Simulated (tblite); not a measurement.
# Run report: C₄H₁₀O, molecular dynamics

- system: C₄H₁₀O (diethyl ether)
- method: GFN2-xTB Langevin dynamics, gas phase (tblite 0.8.0)

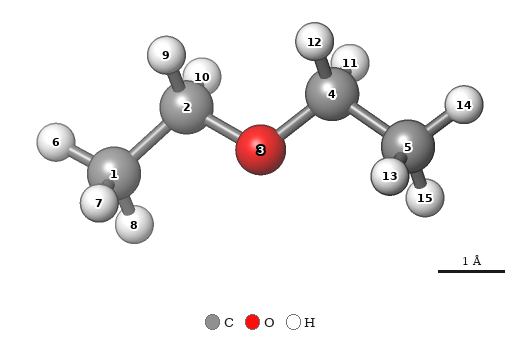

**Figure 1.** The starting structure (ball-and-stick view, seen at a tilt; atoms are numbered from 1 in the order of the input). Bond lengths as drawn: C–C 1.52 Å, C–H 1.09 to 1.10 Å and C–O 1.41 Å.

**Key numbers**

- outcome: finished
- mean temperature over the second half: 388 K
- trajectory: 41 frames kept, 1000 fs
- hardware: 1 CPU thread, shared host
- wall time: 18 s
- peak memory: 0.19 GiB

**Input file**
```
{"job": {"kind": "md", "xc": "GFN2-xTB", "basis": "xTB", "temperature": 300, "steps": 2000, "every": 50}, "charge": 0, "multiplicity": 1}
C     -2.351597    -0.567233    -0.087003
C     -1.196865     0.406917     0.079942
O      0.013323    -0.299137    -0.055292
C      1.152949     0.515626     0.082010
C      2.393699    -0.347586    -0.079699
H     -3.298451    -0.043999     0.013113
H     -2.289002    -1.345089     0.668670
H     -2.300710    -1.033992    -1.066606
H     -1.241008     0.889133     1.071072
H     -1.252770     1.203151    -0.681297
H      1.137617     1.312913    -0.680213
H      1.149447     1.001281     1.072440
H      2.401597    -1.127143     0.676857
H      3.287468     0.261701     0.022720
H      2.389889    -0.818556    -1.058625
```

The first line tells a small driver script what to run in tblite; the rest is the geometry in Å.

Command:
```bash
OMP_NUM_THREADS=1 python <driver script> task.json out
```

**Output**
```
t/fs     T/K      E/eV
    0.0   239.3   -482.19825
   25.0   188.5   -481.87073
   50.0   122.4   -481.78619
   75.0   159.5   -481.66445
  100.0   242.2   -481.72160
  125.0   286.8   -481.91163
  150.0   248.0   -481.86589
  175.0   272.8   -481.79136
  200.0   266.9   -481.74520
  225.0   314.2   -481.76707
  250.0   324.2   -481.68265
  275.0   189.5   -481.33898
  300.0   309.4   -481.52548
  325.0   338.9   -481.54073
  350.0   465.4   -481.85665
  375.0   323.8   -481.63215
  400.0   396.0   -481.68400
  425.0   272.5   -481.51261
  450.0   283.4   -481.61992
  475.0   340.2   -481.60483
  500.0   318.5   -481.60794
  525.0   414.3   -481.84675
  550.0   289.5   -481.67022
  575.0   378.9   -481.68491
  600.0   360.6   -481.48867
  625.0   413.7   -481.36992
  650.0   456.3   -481.38791
  675.0   620.0   -481.58390
  700.0   505.4   -481.32761
  725.0   333.2   -481.07444
  750.0   558.7   -481.30542
  775.0   453.7   -480.99920
  800.0   403.2   -481.40829
  825.0   333.6   -481.64417
  850.0   282.0   -481.62176
  875.0   393.7   -481.83941
  900.0   291.3   -481.64442
  925.0   342.0   -481.58166
  950.0   374.5   -481.66824
  975.0   234.2   -481.38907
 1000.0   386.1   -481.64110
```

**Trajectory as extended XYZ (Å, eV, eV/Å), 14 of the 41 frames kept, from step=0 to step=40**
```
15
Properties=species:S:1:pos:R:3:forces:R:3 step=0 time_fs=0.0 energy=-482.19825 temperature=239.3
C    -2.3516   -0.5672   -0.0870    0.0004  -0.0008  -0.0001
C    -1.1969    0.4069    0.0799   -0.0036   0.0008  -0.0017
O     0.0133   -0.2991   -0.0553    0.0034   0.0072   0.0043
C     1.1529    0.5156    0.0820    0.0071   0.0017   0.0004
C     2.3937   -0.3476   -0.0797   -0.0009  -0.0004  -0.0004
H    -3.2985   -0.0440    0.0131    0.0012   0.0018   0.0007
H    -2.2890   -1.3451    0.6687   -0.0006   0.0002   0.0018
H    -2.3007   -1.0340   -1.0666    0.0000   0.0013  -0.0009
H    -1.2410    0.8891    1.0711   -0.0036  -0.0049  -0.0050
H    -1.2528    1.2032   -0.6813   -0.0061  -0.0024   0.0019
H     1.1376    1.3129   -0.6802    0.0051  -0.0062   0.0028
H     1.1494    1.0013    1.0724    0.0041  -0.0048  -0.0042
H     2.4016   -1.1271    0.6769   -0.0020   0.0032   0.0023
H     3.2875    0.2617    0.0227   -0.0036  -0.0004  -0.0005
H     2.3899   -0.8186   -1.0586   -0.0009   0.0036  -0.0013
15
Properties=species:S:1:pos:R:3:forces:R:3 step=3 time_fs=75.0 energy=-481.66445 temperature=159.5
C    -2.3082   -0.5999   -0.0862   -0.6414   0.8539   0.6853
C    -1.2047    0.4294    0.0770    0.2392  -0.5145  -1.4424
O    -0.0006   -0.2781   -0.1287    0.7998   1.0282   0.5105
C     1.1317    0.5187    0.2253    0.6164  -0.4255   0.7161
C     2.3695   -0.3385   -0.1603    0.2345  -0.0335   0.2772
H    -3.3284   -0.1377    0.0609    1.1819  -0.7913  -0.3716
H    -2.0909   -1.3891    0.6068   -0.3328  -0.0661   1.1380
H    -2.1422   -1.1479   -0.9688   -0.4400   0.0392  -1.7086
H    -1.2668    0.8616    1.0372    0.1278   0.5125   1.4724
H    -1.1709    1.2617   -0.6462   -0.6636  -0.0499  -0.1455
H     1.1357    1.5610   -0.2439   -0.1661  -1.2578   0.2479
H     1.1333    0.6626    1.3660   -0.0813   0.0539  -1.2269
H     2.8448   -0.8046    0.7229   -0.5468   0.1173  -0.3625
H     3.1837    0.1944   -0.6496   -0.3232   0.3602  -0.0496
H     2.0428   -1.1251   -0.8475   -0.0045   0.1734   0.2597
15
Properties=species:S:1:pos:R:3:forces:R:3 step=6 time_fs=150.0 energy=-481.86589 temperature=248.0
C    -2.3670   -0.5940    0.0669   -0.0109   0.6243  -0.6031
C    -1.1653    0.3433    0.0838    0.1868  -0.1511   0.5073
O     0.0520   -0.3720   -0.0176   -0.2190   0.8153  -0.2726
C     1.1129    0.5543   -0.1406    0.0609   0.4348   0.6202
C     2.3763   -0.2378   -0.0731    1.4593  -1.2175   0.8038
H    -3.2644    0.0190    0.1198   -0.0874   0.0063  -0.2389
H    -2.3448   -1.1542    0.9731    0.0754  -0.8169   0.3141
H    -2.3994   -1.2240   -0.8444    0.1463   0.3572   0.7395
H    -1.1312    0.9292    1.0340   -0.2245  -0.2697  -0.1552
H    -1.1887    1.0910   -0.7029   -0.2848   0.1349  -0.5411
H     1.0618    1.1568   -1.0429   -0.2933   0.0089  -0.5513
H     1.0677    1.2996    0.6896   -0.0416  -0.3654  -0.0306
H     2.0699   -1.1116    0.5840    0.8372   0.6915  -0.9355
H     3.2549    0.2691    0.4176   -1.0757  -0.2569  -0.4062
H     2.7467   -0.5720   -1.0676   -0.5286   0.0043   0.7496
15
Properties=species:S:1:pos:R:3:forces:R:3 step=9 time_fs=225.0 energy=-481.76707 temperature=314.2
C    -2.3375   -0.6793    0.1483    0.1428   0.1471   1.0788
C    -1.2317    0.3190   -0.0820    1.8380  -0.4590   0.2857
O     0.0765   -0.3437   -0.1514   -1.0237   0.5122  -0.1221
C     1.1240    0.6099   -0.0753   -0.7671  -0.3934  -0.4828
C     2.3606   -0.1824    0.0842    2.4607  -1.3437   0.7000
H    -3.3049   -0.2177    0.1654   -0.4115   0.6673   0.0832
H    -2.2086   -1.1531    1.1395    0.0744  -0.0922  -0.7244
H    -2.3886   -1.3681   -0.6600    0.3366  -0.8424  -0.3405
H    -1.0947    1.0445    0.7550   -0.6821  -0.1156  -0.5428
H    -1.2913    0.7818   -1.0574   -0.5830   0.6712  -0.1538
H     1.1904    1.2813   -0.9826   -0.3566  -0.4125   0.7713
H     0.9454    1.1547    0.8538    0.1554   0.7113  -0.0707
H     2.2336   -0.9023    0.9488    0.1402   0.7904  -0.8890
H     3.2370    0.4815    0.3255   -0.7963  -0.5919  -0.2434
H     2.6555   -0.8156   -0.7955   -0.5277   0.7511   0.6505
15
Properties=species:S:1:pos:R:3:forces:R:3 step=12 time_fs=300.0 energy=-481.52548 temperature=309.4
C    -2.2779   -0.8382   -0.0732    1.7530  -0.7809  -0.5505
C    -1.2315    0.2826   -0.2937    1.0714  -1.7450   0.2419
O     0.0758   -0.2479   -0.0421   -0.4033   0.1559   0.1309
C     1.0808    0.7120    0.1885    0.7055  -0.8553  -1.6645
C     2.3310   -0.1698    0.1798    0.3366  -1.4093   0.5486
H    -3.2171   -0.3898   -0.2910   -0.7979  -0.1903   0.0731
H    -2.2158   -1.4046    0.8764   -0.1328   1.1135  -0.1876
H    -2.0009   -1.6450   -0.8009   -0.5476   0.8060   0.2078
H    -1.2553    1.1319    0.3338   -1.0326   1.0557   0.8117
H    -1.2073    0.5764   -1.3318   -0.5060   0.3353  -0.5805
H     1.1518    1.5138   -0.5885   -0.2342  -0.6624  -0.2532
H     0.9740    1.2863    1.0778   -0.3170   0.0814   1.3057
H     2.6122   -0.4338    1.2160    0.1916   0.4806  -0.5271
H     3.1441    0.2078   -0.4065    0.4643   0.6311   0.1945
H     2.1638   -1.1801   -0.2826   -0.5510   0.9840   0.2494
15
Properties=species:S:1:pos:R:3:forces:R:3 step=15 time_fs=375.0 energy=-481.63215 temperature=323.8
C    -2.4224   -0.6107   -0.2196    0.9640  -1.2783  -0.7736
C    -1.2195    0.3001   -0.0285    1.1825   0.5133  -1.4436
O     0.0632   -0.3346    0.1553   -0.6407   0.2594  -0.0092
C     1.1541    0.5685   -0.0195   -0.8001   0.3016   0.3077
C     2.4400   -0.2297    0.0824   -1.0798  -0.6264  -1.8289
H    -3.1025   -0.1235   -0.9447    0.2331  -0.3917   0.6280
H    -2.8898   -0.7344    0.7578   -0.1280  -0.5759  -0.4712
H    -2.0319   -1.6055   -0.7239   -0.9750   1.7726   1.2910
H    -1.3768    1.0766    0.7273   -0.0352  -0.1488   0.2145
H    -1.0912    0.8208   -1.0012   -0.1245   0.2858   0.1629
H     1.0701    1.1024   -1.0274    0.0146  -0.3515   1.1868
H     1.1310    1.2878    0.8444   -0.1305  -0.0298  -0.7975
H     2.2611   -1.0223    0.7769    0.0908  -0.4773   0.3590
H     3.2056    0.4063    0.4216    1.0752   0.4783   0.0798
H     2.6100   -0.6622   -0.9395    0.3536   0.2685   1.0945
15
Properties=species:S:1:pos:R:3:forces:R:3 step=18 time_fs=450.0 energy=-481.61992 temperature=283.4
C    -2.2352   -0.7415   -0.2423   -0.2600  -0.6877  -0.6107
C    -1.2328    0.3640   -0.0059   -0.7997  -0.2902   2.7740
O     0.0217   -0.2011    0.0813    0.7749  -0.9853  -0.2326
C     1.1607    0.6098   -0.1665   -0.5674  -0.5379   1.0339
C     2.3150   -0.3090    0.2396   -1.1511   0.7414   0.0717
H    -3.2397   -0.4905    0.1859    0.8743  -0.2077  -0.8561
H    -1.8471   -1.6214    0.3017   -0.2846   0.3576  -0.2504
H    -2.2182   -0.9950   -1.3323   -0.5593   0.1267   0.9548
H    -1.5201    0.7690    1.0170    0.3878   0.1494  -0.4818
H    -1.2302    1.1731   -0.6602   -0.3415   1.3047  -1.5291
H     1.2292    0.8215   -1.2097   -0.0997   0.7551  -0.8399
H     1.0484    1.4965    0.5062    0.5281  -0.1763  -0.7031
H     2.0728   -0.4641    1.2560    0.1279  -0.8497   1.2336
H     3.2313    0.2181    0.2222    1.0021   0.1379  -0.5204
H     2.2408   -1.2351   -0.3169    0.3682   0.1620  -0.0439
15
Properties=species:S:1:pos:R:3:forces:R:3 step=22 time_fs=550.0 energy=-481.67022 temperature=289.5
C    -2.4251   -0.3877   -0.1979   -1.9922   0.5638  -0.4352
C    -1.1786    0.4557   -0.2658    0.9462  -0.1020  -0.9859
O     0.0274   -0.3411   -0.0974   -0.8503   0.3213   0.2084
C     1.1890    0.4212    0.1763   -0.3510   0.6167  -1.0148
C     2.4060   -0.4609    0.3322    1.1046   1.3305   1.2588
H    -3.3971    0.3032   -0.1372    2.0375  -1.2344  -0.4653
H    -2.4413   -0.9175    0.7426    0.0600  -0.5343  -0.0632
H    -2.5072   -1.0647   -1.1013    0.0245   0.7082   1.2851
H    -1.1649    1.1933    0.5272   -0.1589   0.4392   0.1618
H    -1.1856    0.9638   -1.2809    0.4055  -0.2168   0.8946
H     1.3381    1.0930   -0.7051    0.1958  -0.2395   0.1147
H     1.0757    1.1229    1.0032   -0.3032  -0.1682   0.5593
H     3.3273    0.2123    0.3677   -1.1008  -1.0081  -0.4289
H     2.3881   -1.1669   -0.4346    0.4376  -0.7463  -1.5420
H     2.4594   -1.0684    1.2295   -0.4554   0.2700   0.4528
15
Properties=species:S:1:pos:R:3:forces:R:3 step=25 time_fs=625.0 energy=-481.36992 temperature=413.7
C    -2.3604   -0.4912   -0.2638    0.5140   1.4655   0.7308
C    -1.1868    0.5275   -0.1153    0.7982  -0.0731  -0.5628
O    -0.0024   -0.2380    0.0425    1.0041   0.7927   0.6834
C     1.2615    0.4923    0.1680   -1.6596   1.1726  -1.7790
C     2.2943   -0.5812    0.1588    1.0612  -0.0816  -1.6528
H    -3.0047   -0.1319   -1.0307   -0.7694   0.4442  -0.3704
H    -2.9289   -0.6188    0.6749    0.5354  -0.1260  -0.5657
H    -1.9445   -1.3865   -0.6600    0.3368  -0.8253   0.2465
H    -1.2389    1.2446    0.7369   -0.4523  -0.3466  -0.4693
H    -1.0032    1.1027   -1.0762   -0.6655  -0.1707   0.7516
H     1.4736    1.0675   -0.8350   -0.9424  -0.2262   1.5387
H     1.2680    1.2525    1.0566   -0.0419  -1.3756  -1.3546
H     3.2252   -0.1285   -0.3314   -0.7835  -0.8804   1.4368
H     1.9868   -1.3985   -0.5640    0.1305   0.8627   1.0277
H     2.3194   -0.9358    1.1628    0.9343  -0.6323   0.3391
15
Properties=species:S:1:pos:R:3:forces:R:3 step=28 time_fs=700.0 energy=-481.32761 temperature=505.4
C    -2.3307   -0.8377   -0.0955    1.3967  -2.1990   0.7822
C    -1.2855    0.1843   -0.0180    2.8206   0.8748   0.0304
O     0.0994   -0.3430    0.0776   -2.2542  -1.1437  -1.1576
C     1.0338    0.6681    0.0588    1.9702  -1.4468   3.1737
C     2.4807    0.0354   -0.0999   -1.1444   0.7230   1.8482
H    -3.2741   -0.4263    0.0125   -1.6981   0.7393  -0.2163
H    -2.1923   -1.5592    0.7157   -0.0367   0.1208   0.2438
H    -2.1720   -1.4375   -0.9692   -0.3678  -0.0507  -0.7390
H    -1.3908    0.8913    0.7909   -0.2904   0.1153   0.8925
H    -1.2579    0.8119   -0.8875   -0.2760   0.3930  -1.0172
H     0.9548    1.3891   -0.6629   -0.7856   1.7974  -1.9391
H     0.8717    1.0830    1.0612    0.7437   0.9991   0.2226
H     3.3227    0.5655    0.4233   -1.1473  -0.1485  -0.4773
H     2.6055    0.1004   -1.1454    0.7083  -0.8166  -0.8755
H     2.3767   -0.9417    0.3849    0.3610   0.0426  -0.7715
15
Properties=species:S:1:pos:R:3:forces:R:3 step=31 time_fs=775.0 energy=-480.99920 temperature=453.7
C    -2.2575   -1.1072    0.2946    0.4432   1.7497   2.1729
C    -1.2257    0.0536    0.0675   -0.5958  -0.6081  -1.4333
O     0.1207   -0.4036   -0.1075   -0.1847   2.2462   0.2035
C     1.0277    0.7942    0.0957   -2.4520  -1.3467  -1.8907
C     2.3960    0.3749   -0.4653   -1.7860  -1.7403   5.1776
H    -3.2899   -0.7461    0.4335    0.5301   0.5203   0.1192
H    -1.9567   -1.5625    1.2729   -0.2420   0.0353  -0.9888
H    -2.3759   -1.8114   -0.4506    0.6156  -1.3688  -1.5253
H    -1.2833    0.6809    0.9229    0.0324   0.4968   1.2415
H    -1.4938    0.7874   -0.7754    0.0845  -1.2156   0.3777
H     0.4964    1.7056   -0.4144    1.1072  -1.3724   0.4391
H     0.9710    0.9510    1.1547    0.5051   0.3592   0.6020
H     2.9761    1.1808   -0.1978    1.8302   1.5310  -0.4942
H     2.3007   -0.0287   -1.3998    0.2156  -0.4750  -1.9931
H     2.6658   -0.4603    0.3434   -0.1035   1.1887  -2.0083
15
Properties=species:S:1:pos:R:3:forces:R:3 step=34 time_fs=850.0 energy=-481.62176 temperature=282.0
C    -1.9172   -1.4402    0.5254    1.5186  -0.0412   0.2548
C    -1.2716   -0.0615    0.3027    1.3389   0.2410   1.4988
O     0.0744   -0.1912   -0.1998   -1.0031  -0.4035   0.2229
C     0.8660    0.9613   -0.1702   -0.4978   1.3101   0.3966
C     2.2548    0.4674   -0.5369   -1.1398  -2.5757  -0.9214
H    -2.9889   -1.4040    0.5033   -0.2917   0.1698   0.1824
H    -1.5266   -1.8056    1.4929   -0.5112  -0.0881  -0.4870
H    -1.5775   -2.1395   -0.2514   -0.0788   0.3354   0.1865
H    -1.1208    0.5051    1.2973   -0.6603  -0.6445  -0.9436
H    -1.8812    0.5461   -0.3341   -0.2729   0.4946  -0.6379
H     0.3956    1.7321   -0.8711    0.7277  -0.5216   0.6831
H     0.9156    1.4370    0.9151   -0.2611  -0.6967  -1.6434
H     3.0439    1.1573   -0.5820    0.6941   0.8487   0.5618
H     2.2756   -0.0684   -1.5440   -0.4226   0.8040   0.9831
H     2.3334   -0.3808    0.1818    0.8601   0.7678  -0.3368
15
Properties=species:S:1:pos:R:3:forces:R:3 step=37 time_fs=925.0 energy=-481.58166 temperature=342.0
C    -1.8299   -1.6556    0.4606    2.2118  -0.4912  -1.0128
C    -1.2229   -0.2732    0.1495    0.3923  -0.8484  -0.1287
O     0.1893   -0.3108    0.0027    0.0318   1.1473  -0.0693
C     0.6720    1.0613   -0.2261    1.5470  -2.9514   1.0570
C     2.1742    0.9046   -0.4557    0.5138  -1.8402  -0.9624
H    -2.8080   -1.5190    0.7846   -1.5449   0.1481   0.6344
H    -1.1896   -2.0668    1.2559   -0.4553  -0.1319  -0.2892
H    -1.8469   -2.3668   -0.4069    0.2690   0.7700   0.7076
H    -1.4735    0.3429    1.0326   -0.0905   0.3408  -0.5703
H    -1.5234    0.0981   -0.8302   -1.0515   0.3824   0.2166
H     0.1417    1.5482   -0.9993   -0.4419   0.3659  -1.0222
H     0.5469    1.5658    0.6975   -0.3600   0.8477   1.0158
H     2.7118    1.7900   -0.4015    0.5951   1.9808   0.6241
H     2.4099    0.6013   -1.4983   -0.4864  -0.4382   0.5297
H     2.6972    0.1746    0.2381   -1.1303   0.7184  -0.7304
15
Properties=species:S:1:pos:R:3:forces:R:3 step=40 time_fs=1000.0 energy=-481.64110 temperature=386.1
C    -1.6096   -1.7213    0.6588    1.5163  -1.0417  -0.1056
C    -1.2728   -0.3934   -0.0447   -0.5030   0.9791   0.9227
O     0.1292   -0.1990    0.0947   -0.4081  -0.0667   0.3322
C     0.6389    1.0776   -0.1848   -0.4676   0.5169  -1.5444
C     2.1033    0.9523   -0.5891    0.2902  -1.9906   0.9402
H    -2.5767   -2.0831    0.3228    0.0193   0.0232   0.2182
H    -1.5184   -1.7807    1.7937   -0.2705   0.6938  -1.5662
H    -0.8017   -2.4503    0.2894   -1.1949   0.8289   0.4195
H    -1.8664    0.4862    0.3841    0.7079  -0.8176   0.0880
H    -1.5980   -0.3656   -1.1099    0.4281  -0.5084   0.2360
H     0.0090    1.5126   -1.0271    0.7117  -0.2278   0.4338
H     0.5832    1.8194    0.6197   -0.2855  -0.3304   0.4677
H     2.5941    1.8695   -0.6421    0.2864   1.7277  -0.9889
H     2.2583    0.2836   -1.4622   -0.1603   0.7035   0.5641
H     2.6825    0.5342    0.2683   -0.6700  -0.4898  -0.4173
```

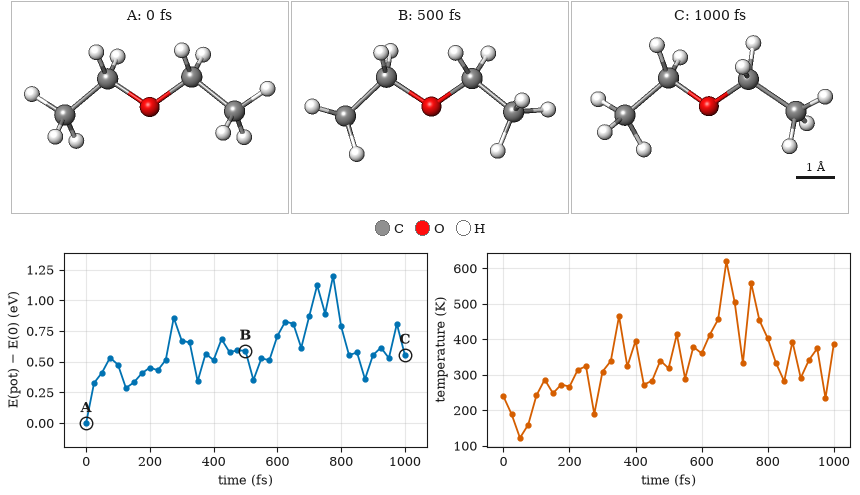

**Figure 2.** Frames of the molecular dynamics (ball-and-stick, seen at a tilt) above the curves, on which the letters mark them. The trajectory kept here has 41 frames over 1000 fs. The temperature starts at 239 K, ranges from 122 to 620 K and averages 388 K over the second half. The potential energy ends 0.557 eV above its first value. After an unweighted best fit of the last frame on the first, the root-mean-square displacement is 0.77 Å, and H14 has moved furthest (1.76 Å).
